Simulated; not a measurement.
## Mg(0001) / 5.0 Å vacuum / Mg(0001): how fine must the k-mesh be?

How does the current of Mg(0001) / 5.0 Å vacuum / Mg(0001) move with the k-mesh?

Main program and level: unnamed code; plane-wave DFT, PBE, PAW files; density and current solved under bias between two reservoirs (Landauer), atoms on ideal sites.

## (1) The starting structure

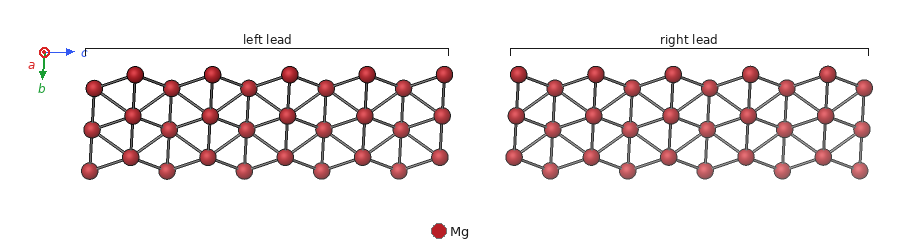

The starting structure, seen from the side, with the c axis across the page (magnesium red). 1×3×1 cells are drawn.

The cell holds 20 atoms: 20 Mg. Cell: a = 3.209 Å, b = 3.209 Å, c = 65.893 Å, α = 90.0°, β = 90.0°, γ = 120.0°. It derives from Mg. Regions: left lead, 10 atoms (10 Mg); right lead, 10 atoms (10 Mg). Vacuum lies along c.

## (2) Transmission mesh of span 12 Å

This rung takes 4×4 points for the density and 6×6 for the transmission; the ladder names a rung by the width, 12 Å, that the transmission's count times the spacing of lattice rows has to reach. The coarsest rung comes first, to see how wrong a quick look can be.

input.yaml

```yaml
crystal:
  lattice:
    - [3.20927, 0.0, 0.0]
    - [-1.604635, 2.7793093476, 0.0]
    - [0.0, 0.0, 65.89297]
  atoms:
    - { symbol: Mg, position: [0.3333333333, 0.6666666667, 0.1062328804] }
    - { symbol: Mg, position: [0.6666666667, 0.3333333333, 0.1457691921] }
    - { symbol: Mg, position: [0.3333333333, 0.6666666667, 0.1853055038] }
    - { symbol: Mg, position: [0.6666666667, 0.3333333333, 0.2248418154] }
    - { symbol: Mg, position: [0.3333333333, 0.6666666667, 0.2643781271] }
    - { symbol: Mg, position: [0.6666666667, 0.3333333333, 0.3039144388] }
    - { symbol: Mg, position: [0.3333333333, 0.6666666667, 0.3434507505] }
    - { symbol: Mg, position: [0.6666666667, 0.3333333333, 0.3829870622] }
    - { symbol: Mg, position: [0.3333333333, 0.6666666667, 0.4225233739] }
    - { symbol: Mg, position: [0.6666666667, 0.3333333333, 0.4620596856] }
    - { symbol: Mg, position: [0.6666666667, 0.3333333333, 0.5379403144] }
    - { symbol: Mg, position: [0.3333333333, 0.6666666667, 0.5774766261] }
    - { symbol: Mg, position: [0.6666666667, 0.3333333333, 0.6170129378] }
    - { symbol: Mg, position: [0.3333333333, 0.6666666667, 0.6565492495] }
    - { symbol: Mg, position: [0.6666666667, 0.3333333333, 0.6960855612] }
    - { symbol: Mg, position: [0.3333333333, 0.6666666667, 0.7356218729] }
    - { symbol: Mg, position: [0.6666666667, 0.3333333333, 0.7751581846] }
    - { symbol: Mg, position: [0.3333333333, 0.6666666667, 0.8146944962] }
    - { symbol: Mg, position: [0.6666666667, 0.3333333333, 0.8542308079] }
    - { symbol: Mg, position: [0.3333333333, 0.6666666667, 0.8937671196] }
kpoints:
  mp_grid: { grid: [4, 4, 1] }
hamiltonian:
  xc: pbe
scf:
  occupations: { method: fermi_dirac, width: 0.1 }
  max_iter: 80
output:
  current_voltage:
    leads: [[4, 6], [14, 16]]
    bias: [0.5]
    kmesh: [6, 6]
    de: 0.036
    electrode_ends: [9, 10]
  write_potential: true
  write_density: true
  volumetric_format: npy
```

The run is started by

```console
$ dft run input.yaml --threads 8 --pin off --max-ram 14336MiB --backend cpu --events-out ev --progress --plain --runs-dir out
```

Numbers of over 12 decimals in the logs are rounded to 6 here.

Output:

```text
Engine: dft, aarch64-unknown-linux-gnu
Pseudopotentials: kind: paw
Pseudopotential: Mg, paw, valence charge 10, recommended cutoff 420 eV (normal), Mg.paw
Functional definition: PBE
  parameter kappa = 0.804
  parameter beta = 0.066725
  exchange = pbe_x(kappa = kappa, mu = beta*pi^2/3)
  correlation = pbe_c(beta = beta)
Crystal: 20 atoms, lattice volume = 587.736 Å³
Basis set: ecut = 420 eV, 11681 PW (Γ)
Bands: 120, of which v1, the nominal top of the filled ones, is band 100 counted from 1 (99 counted from 0)
Symmetry: 12 space group operations
Space group: P-6m2 (ITA 187), of the structure as read, at distance tolerance 8.4e-5 Å
k-points: 4 of 16 (time reversal used)
Non-local potential: Mg, projectors of the file, l = 0: 3, l = 1: 2, l = 2: 1
PAW form: soft (Blöchl's): semilocal exchange-correlation on the pseudo side does not see the compensation charge
PAW one-centre angular grid: Mg, 110 points (default); XC on 64 Gauss nodes
Initial density: superposition of atomic densities (neutral atoms: chi_scale 0, normalization atom), corrected by the library's trained network
Initial wavefunctions: pseudopotential atomic-orbital guess
Functional: x = pbe(κ = 0.804, μ = 0.219515), c = pbe(β = 0.066725)
SCF iter   1: F=—  HF=-38476.535019 eV  |F-HF|=—  |Δ(HF+E_count)|=         —  Δρ=2.11e-3  dr2=1.64e0  ethr=1.77e-3  ⟨swp⟩=11.2  Hψ=2294  notcnv=0  defer=11
preconditioner: auto → LDOS  [insulator: Δε(μ)=0.325 eV  Ē_g=5.005 eV  σ=0.100 eV  W_gap=0.57  n_scr=88 (ndim 8)  ℏωp=9.7 eV  f_vac=0.178  D(μ)=5.61/eV (n_scr^D=26)  ε∞_Penn≈4.7  β→1.0]
SCF iter   2: F=—  HF=-38476.490726 eV  |F-HF|=—  |Δ(HF+E_count)|=   4.43e-2  Δρ=6.53e-4  dr2=5.19e-2  ethr=8.20e-4  ⟨swp⟩=2.2  Hψ=582  notcnv=0  defer=9
SCF iter   3: F=—  HF=-38476.489027 eV  |F-HF|=—  |Δ(HF+E_count)|=   1.70e-3  Δρ=1.41e-4  dr2=2.98e-3  ethr=2.60e-5  ⟨swp⟩=2.0  Hψ=547  notcnv=0  defer=9
SCF iter   4: F=—  HF=-38476.488962 eV  |F-HF|=—  |Δ(HF+E_count)|=   6.53e-5  Δρ=3.22e-5  dr2=2.49e-5  ethr=1.49e-6  ⟨swp⟩=1.8  Hψ=501  notcnv=0  defer=9
SCF iter   5: F=—  HF=-38476.488879 eV  |F-HF|=—  |Δ(HF+E_count)|=   8.28e-5  Δρ=5.37e-6  dr2=7.90e-7  ethr=1.25e-8  ⟨swp⟩=2.2  Hψ=579  notcnv=0  defer=9
SCF iter   6: F=-38476.488879 eV  HF=-38476.488879 eV  |F-HF|=1.64e-9  |Δ(HF+E_count)|=   1.27e-7  Δρ=1.24e-6  dr2=1.72e-8  ethr=5.00e-11  ⟨swp⟩=10.5  Hψ=1581  notcnv=0
SCF 1 converged in 6 iterations: F = -38476.488879 eV  dr2 = 1.72e-8
  greatest PAW one-centre occupation: 1.000 electrons in one spin orbital (limit 2), on the Mg atom at site 15 (counted from 0), in its partial waves of l = 0
bias +0 V, iteration  1: dr2 2.59e-1 eV, mean Fermi level 3.6235 eV
bias +0 V, iteration  2: dr2 2.50e-2 eV, mean Fermi level 3.6270 eV
bias +0 V, iteration  3: dr2 1.49e-5 eV, mean Fermi level 3.6274 eV
bias +0 V, iteration  4: dr2 1.63e-6 eV, mean Fermi level 3.6275 eV
bias +0 V, iteration  5: dr2 3.08e-7 eV, mean Fermi level 3.6276 eV
bias +0 V, iteration  6: dr2 8.46e-9 eV, mean Fermi level 3.6276 eV
bias +0.5 V, iteration  1: dr2 4.05e1 eV, mean Fermi level 3.6567 eV
bias +0.5 V, iteration  2: dr2 3.58e-1 eV, mean Fermi level 3.6303 eV
bias +0.5 V, iteration  3: dr2 1.99e-2 eV, mean Fermi level 3.6309 eV
bias +0.5 V, iteration  4: dr2 4.42e-3 eV, mean Fermi level 3.6285 eV
bias +0.5 V, iteration  5: dr2 4.50e-4 eV, mean Fermi level 3.6279 eV
bias +0.5 V, iteration  6: dr2 1.77e-5 eV, mean Fermi level 3.6276 eV
bias +0.5 V, iteration  7: dr2 4.72e-6 eV, mean Fermi level 3.6274 eV
bias +0.5 V, iteration  8: dr2 1.91e-7 eV, mean Fermi level 3.6274 eV
bias +0.5 V, iteration  9: dr2 2.41e-8 eV, mean Fermi level 3.6274 eV
transmission: 30 of 259 steps passed
transmission: 67 of 259 steps passed
[...]
transmission: 259 of 259 steps passed
WARN: The output density's exchange-correlation potential varies sharply where the density is thin. Do not read a vacuum level from v_tot or v_xc, or from such a field of the output density. On a cell that repeats whose density bears no net charge and no dipole along the vacuum's axis use v_es (v_loc + v_h of the components); under efield.dipole_correction with no amplitude use v_es + v_field, which holds any externa [...]
SCF converged after 6 iterations
Free energy (F): -38476.488879 eV
Harris-Foulkes:  -38476.488879 eV  (|F-HF|=1.64e-9)
Internal energy: -38476.284695 eV  (E = F + TS)
E sigma→0 (E₀):  -38476.386787 eV
Entropy (-TS):   -0.204184 eV (-10.209 meV/atom)
Fermi energy:    3.603193 eV
--- Per-component energies (eV) ---
  E_band       = -7559.858207
  E_kinetic    = 1490.502353
  E_local      = -145105.334336  (includes V_loc(G=0)·N_el)
  E_nonlocal   = 1915.752441
  E_hartree    = 67718.804084
  E_xc         = -564.705833
  E_vxc        = -728.329270  (∫ρ·V_xc dr)
  E_paw        = -5852.621573  (= ΣΔE_a)
  E_vpaw       = -570.041005  (= ΣTr[D̂ρ^β])
  E_aug_tail   = -0.000074  (compensation charges beyond the density's cutoff)
  E_ewald      = 41921.318244
  E_smearing   = -0.204184  (= −TS)
  E_closure    = -0.000000  (closes the sum)
  Σ components = -38476.488879   (vs F -38476.488879, Δ=0.00e0)
--- Band table (eV) ---
  k-point 0: bands = [... 96 lower, 0.6313, 0.7134, 1.5254, 1.6759, 2.2208, 2.4036, 3.3375, 3.5412, ... 16 higher]
  k-point 1: bands = [... 96 lower, 1.8014, 1.8811, 2.6887, 2.8393, 3.3503, 3.5309, 4.4558, 4.6501, ... 16 higher]
  k-point 2: bands = [... 96 lower, 2.6291, 2.6492, 2.6607, 2.6760, 3.3608, 3.3787, 3.4042, 3.4207, ... 16 higher]
  k-point 3: bands = [... 96 lower, 3.9617, 4.0233, 4.4749, 4.5112, 4.9263, 4.9265, 5.0698, 5.0708, ... 16 higher]
--- Current–voltage curve ---
  leads      : [4, 6] from 7.00 to 30.45 and [14, 16] from 35.45 to 58.89 Å, reservoirs outside 21.92 and 43.97
  electrodes : end at 30.45 and 35.45 Å
  density    : 161 bands, filled at a thermal energy of 1.000e-1 eV; current at 300 K
  bias (V)   current (A)   every other point   every other energy   edges, levels   drop (V)   electrons moved   misfit (meV)   iterations
        +0      0.0000e0            0.0000e0             0.0000e0        0.0000e0     +0.000            0.00e0           77.2   6
      +0.5     2.7695e-6           3.6681e-6            2.7701e-6      3.0954e-10     +0.444           1.01e-2           79.1   9
  At 0 V the conductance is 6.7400e-6 S, 7.5565e13 S/m².
```

The job ended after 41 s (8 threads of Arm Neoverse V1, shared host; peak memory 1.9 GiB).

The run finished; it serves as a test, and its numbers are not taken as the result.

## (3) Transmission mesh of span 25 Å

This rung takes 7×7 points for the density and 10×10 for the transmission; the ladder names a rung by the width, 25 Å, that the transmission's count times the spacing of lattice rows has to reach.

input.yaml, as its differences from that of step 2:

```diff
@@ -27,3 +27,3 @@
 kpoints:
-  mp_grid: { grid: [4, 4, 1] }
+  mp_grid: { grid: [7, 7, 1] }
 hamiltonian:
@@ -37,3 +37,3 @@
     bias: [0.5]
-    kmesh: [6, 6]
+    kmesh: [10, 10]
     de: 0.036
```

Output:

```text
[...]
Crystal: 20 atoms, lattice volume = 587.736 Å³
Basis set: ecut = 420 eV, 11681 PW (Γ)
Bands: 120, of which v1, the nominal top of the filled ones, is band 100 counted from 1 (99 counted from 0)
Symmetry: 12 space group operations
[...]
k-points: 8 of 49 (time reversal used)
[...]
SCF iter   1: F=—  HF=-38475.118583 eV  |F-HF|=—  |Δ(HF+E_count)|=         —  Δρ=1.12e-3  dr2=7.29e-1  ethr=1.77e-3  ⟨swp⟩=11.2  Hψ=4424  notcnv=0  defer=20
[...]
SCF iter   7: F=-38475.105975 eV  HF=-38475.105975 eV  |F-HF|=1.56e-9  |Δ(HF+E_count)|=   2.58e-9  Δρ=4.71e-7  dr2=3.06e-9  ethr=5.00e-11  ⟨swp⟩=2.4  Hψ=1913  notcnv=0
SCF 1 converged in 7 iterations: F = -38475.105975 eV  dr2 = 3.06e-9
[...]
bias +0 V, iteration  1: dr2 1.55e-2 eV, mean Fermi level 3.7189 eV
bias +0 V, iteration  2: dr2 3.00e-4 eV, mean Fermi level 3.7233 eV
bias +0 V, iteration  3: dr2 1.09e-5 eV, mean Fermi level 3.7241 eV
bias +0 V, iteration  4: dr2 2.00e-7 eV, mean Fermi level 3.7244 eV
bias +0 V, iteration  5: dr2 1.04e-8 eV, mean Fermi level 3.7244 eV
bias +0.5 V, iteration  1: dr2 6.63e1 eV, mean Fermi level 3.6913 eV
bias +0.5 V, iteration  2: dr2 3.10e0 eV, mean Fermi level 3.7264 eV
bias +0.5 V, iteration  3: dr2 1.50e-2 eV, mean Fermi level 3.7247 eV
bias +0.5 V, iteration  4: dr2 8.85e-4 eV, mean Fermi level 3.7260 eV
bias +0.5 V, iteration  5: dr2 4.68e-5 eV, mean Fermi level 3.7260 eV
bias +0.5 V, iteration  6: dr2 4.73e-6 eV, mean Fermi level 3.7260 eV
bias +0.5 V, iteration  7: dr2 2.29e-7 eV, mean Fermi level 3.7260 eV
bias +0.5 V, iteration  8: dr2 1.91e-8 eV, mean Fermi level 3.7260 eV
transmission: 67 of 518 steps passed
transmission: 104 of 518 steps passed
[...]
transmission: 518 of 518 steps passed
[...]
SCF converged after 7 iterations
Free energy (F): -38475.105975 eV
[...]
Internal energy: -38474.814750 eV  (E = F + TS)
E sigma→0 (E₀):  -38474.960363 eV
Entropy (-TS):   -0.291225 eV (-14.561 meV/atom)
Fermi energy:    3.718548 eV
[...]
--- Band table (eV; the first three rows and the last of 8) ---
  k-point 0: bands = [... 96 lower, 0.6511, 0.7352, 1.5257, 1.6788, 2.2231, 2.4076, 3.3479, 3.5522, ... 16 higher]
  k-point 1: bands = [... 96 lower, 1.0358, 1.1193, 1.9090, 2.0630, 2.5920, 2.7764, 3.7212, 3.9222, ... 16 higher]
  k-point 2: bands = [... 96 lower, 2.1741, 2.2547, 3.0350, 3.1852, 3.6967, 3.8763, 4.7739, 4.9634, ... 16 higher]
  k-point 7: bands = [... 96 lower, 4.0530, 4.0594, 4.0596, 4.0774, 4.0892, 4.1038, 4.2036, 4.2055, ... 16 higher]
--- Current–voltage curve ---
[...]
electrodes : end at 30.45 and 35.45 Å
  density    : 160 bands, filled at a thermal energy of 1.000e-1 eV; current at 300 K
[...]
+0.5     3.6286e-6           3.8473e-6            3.6269e-6       2.9208e-9     +0.456           1.01e-2           35.5   8
  At 0 V the conductance is 8.3831e-6 S, 9.3986e13 S/m².
```

Run time: 65 s. Hardware: 8 threads; peak memory 3.3 GiB.

The run finished; it serves as a test, and its numbers are not taken as the result.

## (4) Transmission mesh of span 50 Å

This rung takes 7×7 points for the density and 18×18 for the transmission; the ladder names a rung by the width, 50 Å, that the transmission's count times the spacing of lattice rows has to reach.

input.yaml, as its differences from that of step 3:

```diff
@@ -37,3 +37,3 @@
     bias: [0.5]
-    kmesh: [10, 10]
+    kmesh: [18, 18]
     de: 0.036
```

Output:

```text
[...]
Crystal: 20 atoms, lattice volume = 587.736 Å³
Basis set: ecut = 420 eV, 11681 PW (Γ)
Bands: 120, of which v1, the nominal top of the filled ones, is band 100 counted from 1 (99 counted from 0)
Symmetry: 12 space group operations
[...]
k-points: 8 of 49 (time reversal used)
[...]
SCF iter   1: F=—  HF=-38475.118583 eV  |F-HF|=—  |Δ(HF+E_count)|=         —  Δρ=1.12e-3  dr2=7.29e-1  ethr=1.77e-3  ⟨swp⟩=11.2  Hψ=4424  notcnv=0  defer=20
[...]
SCF iter   7: F=-38475.105975 eV  HF=-38475.105975 eV  |F-HF|=1.56e-9  |Δ(HF+E_count)|=   2.58e-9  Δρ=4.71e-7  dr2=3.06e-9  ethr=5.00e-11  ⟨swp⟩=2.4  Hψ=1913  notcnv=0
SCF 1 converged in 7 iterations: F = -38475.105975 eV  dr2 = 3.06e-9
[...]
bias +0 V, iteration  1: dr2 1.55e-2 eV, mean Fermi level 3.7189 eV
bias +0 V, iteration  2: dr2 3.00e-4 eV, mean Fermi level 3.7233 eV
bias +0 V, iteration  3: dr2 1.09e-5 eV, mean Fermi level 3.7241 eV
bias +0 V, iteration  4: dr2 2.00e-7 eV, mean Fermi level 3.7244 eV
bias +0 V, iteration  5: dr2 1.04e-8 eV, mean Fermi level 3.7244 eV
bias +0.5 V, iteration  1: dr2 6.63e1 eV, mean Fermi level 3.6913 eV
bias +0.5 V, iteration  2: dr2 3.10e0 eV, mean Fermi level 3.7264 eV
bias +0.5 V, iteration  3: dr2 1.50e-2 eV, mean Fermi level 3.7247 eV
bias +0.5 V, iteration  4: dr2 8.85e-4 eV, mean Fermi level 3.7260 eV
bias +0.5 V, iteration  5: dr2 4.68e-5 eV, mean Fermi level 3.7260 eV
bias +0.5 V, iteration  6: dr2 4.73e-6 eV, mean Fermi level 3.7260 eV
bias +0.5 V, iteration  7: dr2 2.29e-7 eV, mean Fermi level 3.7260 eV
bias +0.5 V, iteration  8: dr2 1.91e-8 eV, mean Fermi level 3.7260 eV
transmission: 141 of 1369 steps passed
transmission: 289 of 1369 steps passed
[...]
transmission: 1369 of 1369 steps passed
[...]
SCF converged after 7 iterations
Free energy (F): -38475.105975 eV
[...]
Internal energy: -38474.814750 eV  (E = F + TS)
E sigma→0 (E₀):  -38474.960363 eV
Entropy (-TS):   -0.291225 eV (-14.561 meV/atom)
Fermi energy:    3.718548 eV
[...]
--- Band table (eV; the first three rows and the last of 8) ---
  k-point 0: bands = [... 96 lower, 0.6511, 0.7352, 1.5257, 1.6788, 2.2231, 2.4076, 3.3479, 3.5522, ... 16 higher]
  k-point 1: bands = [... 96 lower, 1.0358, 1.1193, 1.9090, 2.0630, 2.5920, 2.7764, 3.7212, 3.9222, ... 16 higher]
  k-point 2: bands = [... 96 lower, 2.1741, 2.2547, 3.0350, 3.1852, 3.6967, 3.8763, 4.7739, 4.9634, ... 16 higher]
  k-point 7: bands = [... 96 lower, 4.0530, 4.0594, 4.0596, 4.0774, 4.0892, 4.1038, 4.2036, 4.2055, ... 16 higher]
--- Current–voltage curve ---
[...]
electrodes : end at 30.45 and 35.45 Å
  density    : 160 bands, filled at a thermal energy of 1.000e-1 eV; current at 300 K
[...]
At 0 V the conductance is 8.7302e-6 S, 9.7877e13 S/m².
```

Run time: 97 s. Hardware: 8 threads; peak memory 3.3 GiB; 10 min of CPU time.

This step gave:

| Item | Value |
| --- | --- |
| free energy | -38475.1060 eV |
| energy at zero smearing | -38474.9604 eV |
| Fermi energy | 3.719 eV |
| conductance at 0 V | 9.79e13 S/m² |
| conductance at 0 V per cell | 0.1127 G₀ |
| current at 0.5 V | 3.44e-6 A |
| voltage drop at 0.5 V | 0.4556 V |
| cell area | 8.920 Å² |
| I/V at the lowest positive bias, per cell | 0.08870 G₀ |

Cell area 8.920 Å². Current through one cell, I against bias:

```tsv
bias (V)	current through one cell, I (μA)
0.000	0
0.500	3.44
```

Curves for up to five of the biases; the window between the two Fermi levels is ±V/2. Transmission per spin, zone mean against energy, zero at the mean Fermi level; read off at these points:

```tsv
energy (eV)	0 V	0.5 V
-0.540	-	0.0632
-0.468	-	0.0636
-0.360	-	0.0648
-0.288	0.0960	0.0744
-0.216	0.0954	0.0715
-0.108	0.106	0.0800
-0.072	0.113	0.0833
-0.036	0.105	0.0869
0.000	0.110	0.0912
0.036	0.116	0.0900
0.108	0.148	0.0958
0.216	0.131	0.0958
0.288	0.132	0.109
0.360	-	0.121
0.468	-	0.139
0.540	-	0.142
```

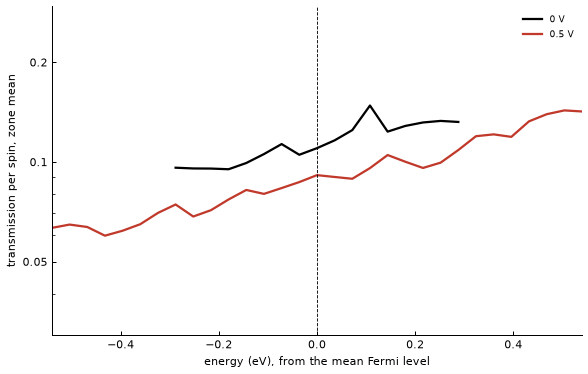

Transmission per spin, zone mean against energy.

The open channels of the leads at 0 V, zone mean by energy, zero at the Fermi level:

```tsv
energy (eV)	channels left	channels right
-0.288	0.948	0.948
-0.252	0.929	0.929
-0.216	0.929	0.929
-0.180	0.892	0.892
-0.144	0.855	0.855
-0.108	0.855	0.855
-0.072	0.929	0.929
-0.036	0.873	0.873
0.000	0.873	0.873
0.036	0.948	0.948
0.072	0.966	0.966
0.108	0.960	0.960
0.144	0.954	0.954
0.180	0.972	0.972
0.216	0.972	0.972
0.252	0.991	0.991
0.288	0.991	0.991
```

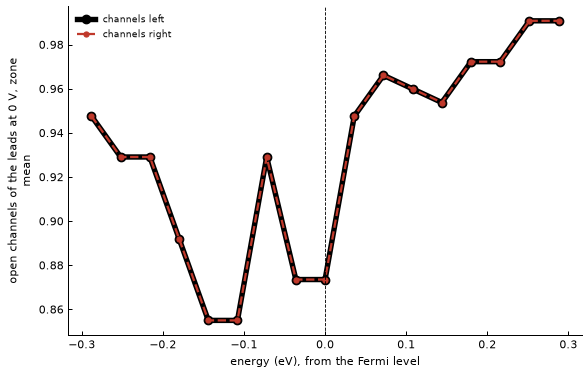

Open channels of the leads at 0 V, zone mean, plotted against energy.

The Hartree potential energy less that at 0 V, planar mean, 0.5 V by z:

```tsv
z (Å)	Hartree potential energy less that at 0 V, planar mean, 0.5 V (eV)
5	0.230
10	0.246
15	0.237
20	0.232
25	0.226
30	0.221
35	-0.228
40	-0.222
45	-0.225
50	-0.240
55	-0.248
60	-0.253
65	-0.0457
```

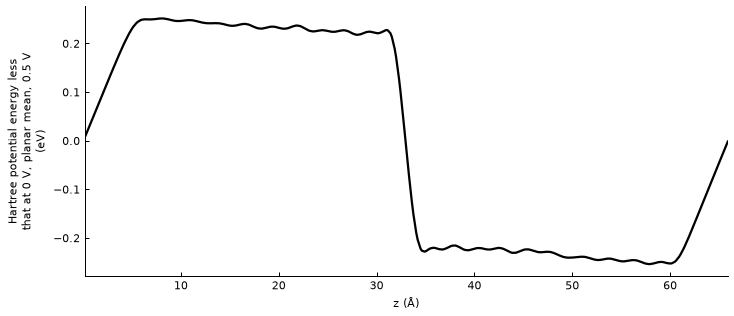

Hartree potential energy less that at 0 V, planar mean, 0.5 V, plotted against z.

The biased cycles converged, and the potential of a lead differs from one period to the next by at most 36 meV, within some hundredths of an eV as wanted.

[end of part 1 of 2]

[Logs are printed without paths, hosts, clocks, repeated set-up lines and the standing remarks that a program may print on its own settings, such as how far it seeks lower states.]

[Hosts, paths, dates, database ids (printed as entryN), source tags and the programs' standing remarks are cut or masked in the printed files.]
